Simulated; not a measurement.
# States layer by layer in H/Mo(110)

The density of states of H/Mo(110), projected onto the atoms of each layer (PBE, 6 × 6 k-points in the plane). Symbols along the top name the layers, the dashed line is the Fermi level. The brightest or darkest 1 % of values share one colour.

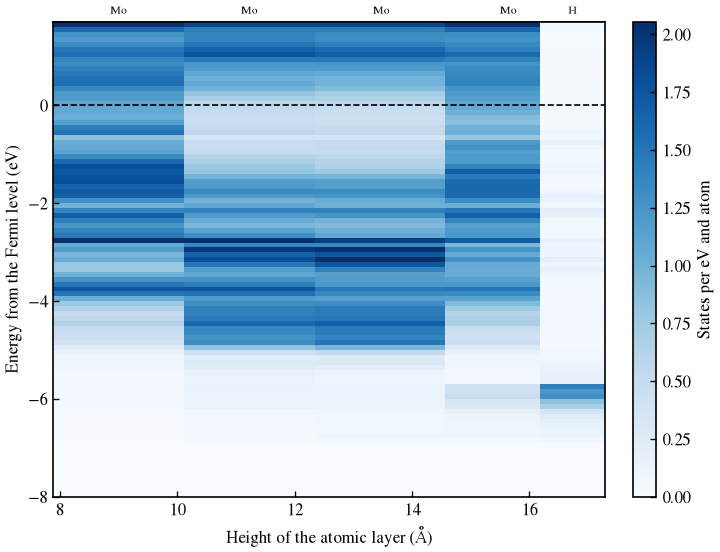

The filled H states in this window gather around −6.0 eV: 64 % of them lie within 0.75 eV of it. Within 1 eV of the Fermi level the Mo layer at 9.0 Å has the most states, 1.25 per eV and atom, and the H layer at 16.7 Å (one atom a cell, where full layers have four) the fewest, 0.05. There is one H atom to 28.1 Å² of surface. H sits on the upper face alone, in hollows; whether it would rather sit elsewhere isn't told here. The lower face is bare. Only some of the empty bands were computed, so the map stops below the last of them and may lack states near its top.

Run time: 2.7 min on 4 threads of Arm Neoverse V2, shared host (relaxation of atoms and DOS, PBE, Mo16H, 17 atoms, k-mesh 6×6×1, cutoff 420 eV).
